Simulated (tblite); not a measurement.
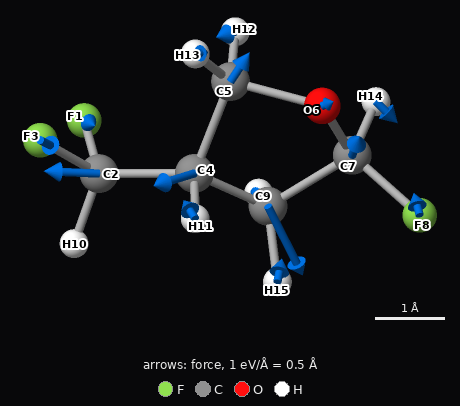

Starting geometry of C₅H₇F₃O with the computed forces as blue arrows. A ball-and-stick model, seen at a tilt.

Method: GFN2-xTB geometry optimisation, gas phase in tblite. 

**What follows when this structure is relaxed?**

It isn't relaxed: the largest force vector, on a C atom, is 2.71 eV/Å. The final displacements have little in common with the starting forces (cosine between the two patterns 0.20). The O atom moves most after the best rigid fit: 0.95 Å. By element the largest moves are O 0.95 Å, H 0.82 Å, F 0.72 Å, C 0.09 Å. Some distances before and after: C–C 1.470 → 1.534 Å, C–F 1.405 → 1.355 Å, C–O 1.413 → 1.366 Å, C–C 1.501 → 1.545 Å. Bond angles that change, for instance: F–C–H 114.1° → 105.5°, C–C–O 100.0° → 107.0°, C–O–C 103.7° → 109.7°. The energy falls by 0.618 eV in 60 geometry steps. Cost: 0.35 s on 1 thread of Arm Neoverse V1 (shared host).
